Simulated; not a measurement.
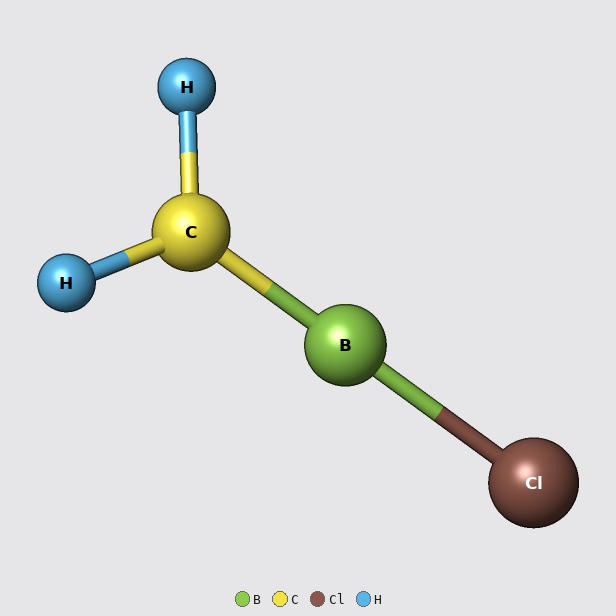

Harmonic vibrations computed with RKS PBE0-D4/def2-TZVP at a stationary point of the same level.

How many imaginary frequencies does it have?

Answer. A minimum: no imaginary frequency, and the lowest mode lies at 273 cm⁻¹.

How many vibrational modes are there, and where do they lie?

Answer. 9 modes: 273, 329, 677, 678, 709, 1313, 1669, 3168, 3243 cm⁻¹.

The PBE0-D4/def2-TZVP vibrational analysis behind this (5 atoms in its input) took 18 s of wall time on 2 threads of Intel Xeon Platinum 8375C. The host was shared, so the time is rough. The program was a development build.
